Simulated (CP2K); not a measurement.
**[SF3]+ (SMILES F[S+](F)F): GFN1-xTB**

What is the vertical ionisation energy of [SF3]+ at GFN1-xTB? 

The calculation is run with CP2K 2026.2.

3 further runs of the same task are left out: 3 that didn't finish.

## 1. The molecule

The species is [SF3]+ (4 atoms), meant as a singlet with charge +1. As SMILES, `F[S+](F)F`. The coordinates come from a PBE0-D4/def2-TZVP relaxation.

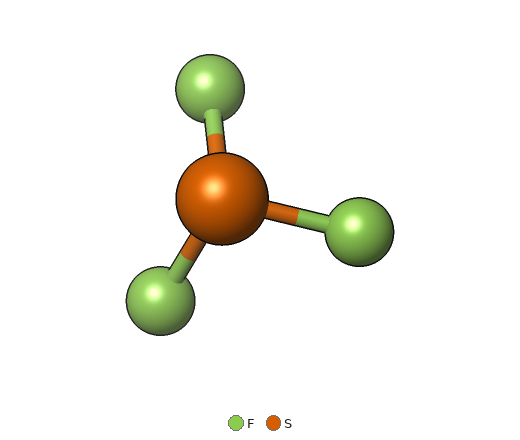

The structure, seen from a chosen angle (fluorine green, sulfur orange).

## 2. A single-point energy at GFN1-xTB

molecule.xyz

```xyz
4

F      0.623020     0.191030     1.167760
S      0.432770    -0.058560    -0.301740
F     -0.545420    -1.197460    -0.238600
F     -0.510370     1.064990    -0.627420
```

gas.inp

```
&GLOBAL
    PROJECT gas
    RUN_TYPE ENERGY
    PRINT_LEVEL MEDIUM
&END GLOBAL

&FORCE_EVAL
    METHOD QUICKSTEP
    &DFT
        CHARGE 1
        &QS
            METHOD XTB
            EPS_DEFAULT 1.0E-10
            &XTB
                GFN_TYPE 1
                CHECK_ATOMIC_CHARGES F
            &END XTB
        &END QS
        &POISSON
            PERIODIC NONE
            POISSON_SOLVER ANALYTIC
        &END POISSON
        # self-consistent field
        &SCF
            SCF_GUESS ATOMIC
            EPS_SCF 1.0E-06
            MAX_SCF 50
            &OT
                MINIMIZER DIIS
                PRECONDITIONER FULL_ALL
            &END OT
            &OUTER_SCF
                EPS_SCF 1.0E-06
                MAX_SCF 5
            &END OUTER_SCF
        &END SCF
        # extra output
        &PRINT
            &MOMENTS
                PERIODIC F
                REFERENCE COM
                MAX_MOMENT 1
            &END MOMENTS
            &MO_CUBES
                NLUMO 5
                NHOMO -1
                WRITE_CUBE F
            &END MO_CUBES
            &HIRSHFELD OFF
            &END HIRSHFELD
        &END PRINT
    &END DFT
    &SUBSYS
        # box in angstrom
        &CELL
            ABC 11.2 12.3 11.8
            PERIODIC NONE
        &END CELL
        &TOPOLOGY
            COORD_FILE_NAME molecule.xyz
            COORD_FILE_FORMAT XYZ
            &CENTER_COORDINATES
            &END CENTER_COORDINATES
        &END TOPOLOGY
    &END SUBSYS
&END FORCE_EVAL
```

The run is started by

```
$ OMP_NUM_THREADS=1 cp2k.psmp gas.inp > gas.out
```

Standard output:

```text
CP2K| version string:                                       CP2K version 2026.2
[...]
 GLOBAL| Method name                                                        CP2K
[...]
 GLOBAL| Run type                                                         ENERGY
[...]
                             - Atoms:                                          4
[...]
                             - Spherical basis functions:                     21
[...]
 Number of electrons:                                                         26
[...]
     1 OT DIIS     0.15E+00    0.0     0.62479114       -17.5780866521 -1.76E+01
[...]
     2 OT DIIS     0.15E+00    0.0     0.00000091       -18.4230734408 -2.20E-11
  *** SCF run converged in     2 steps ***
[...]
 TB_DIPOLE| Moment [Debye]          0.89307870      -0.12084712      -0.62265841
 TB_DIPOLE| Derivative [a.u.]       0.00000000       0.00000000       0.00000000
[...]
 ENERGY| Total FORCE_EVAL ( QS ) energy [hartree]            -18.423073440823917
[...]
```

Run time: 1.2 s. Hardware: 1 thread of Arm Neoverse V1, shared host.

## 3. Doublet [SF3]2+ at the same level

molecule.xyz is that of step 2.

job.inp

```
&global
    project_name job
    run_type ENERGY
    print_level MEDIUM
&end

&force_eval
    method Quickstep
    &dft
        charge 2
        multiplicity 2
        lsd T
        &qs
            method XTB
            eps_default 1.0E-10
            &xtb
                gfn_type 1
                check_atomic_charges F
            &end
        &end
        &poisson
            periodic NONE
            poisson_solver ANALYTIC
        &end
        &scf
            scf_guess ATOMIC
            eps_scf 1.0E-06
            max_scf 50
            &ot ON
                minimizer DIIS
                preconditioner FULL_ALL
            &end
            &outer_scf
                eps_scf 1.0E-06
                max_scf 5
            &end
        &end
        &print
            &moments
                periodic F
                reference COM
                max_moment 1
            &end
            &mo_cubes
                nlumo 5
                nhomo -1
                write_cube F
            &end
            &hirshfeld OFF
            &end
        &end
    &end
    &subsys
        &cell
            abc [angstrom] 11.2 12.3 11.8
            periodic NONE
        &end
        &topology
            coord_file_name molecule.xyz
            coord_file_format XYZ
            &center_coordinates
            &end
        &end
    &end
&end
```

The run is started by

```
$ OMP_NUM_THREADS=1 cp2k.psmp -i job.inp -o job.out
```

Standard output:

```text
CP2K| version string:                                       CP2K version 2026.2
[...]
 GLOBAL| Method name                                                        CP2K
[...]
 GLOBAL| Run type                                                         ENERGY
[...]
                             - Atoms:                                          4
[...]
                             - Spherical basis functions:                     21
[...]
 Number of electrons:                                                         13
[...]
     1 OT DIIS     0.15E+00    0.0     0.38631365       -16.1085673349 -1.61E+01
[...]
    25 OT DIIS     0.15E+00    0.0     0.00000070       -17.2977683551 -2.14E-09
  *** SCF run converged in    25 steps ***
[...]
 TB_DIPOLE| Moment [Debye]          0.40908639      -0.05535159      -0.28523213
 TB_DIPOLE| Derivative [a.u.]       0.00000000       0.00000000       0.00000000
[...]
 ENERGY| Total FORCE_EVAL ( QS ) energy [hartree]            -17.297768355078350
[...]
```

Run time: 1.6 s. Hardware: 1 thread of Arm Neoverse V1, shared host.

## 4. Outcome

Level: GFN1-xTB.

| quantity | value |
| --- | --- |
| singlet [SF3]+: total energy | -18.42307 Eh |
| singlet [SF3]+: HOMO energy | -25.30 eV |
| singlet [SF3]+: dispersion energy | -1.70 kJ/mol |
| doublet [SF3]2+: total energy | -17.29777 Eh |
| doublet [SF3]2+: HOMO energy (highest over α and β) | -36.04 eV |
| doublet [SF3]2+: dispersion energy | -1.70 kJ/mol |
| vertical ionisation energy (to the doublet dication) | 30.621 eV |

**Reading.** Removing an electron at fixed nuclei costs 30.62 eV (706 kcal/mol). xTB total energies overstate such differences by several eV unless an empirical shift is taken off; none is applied here.
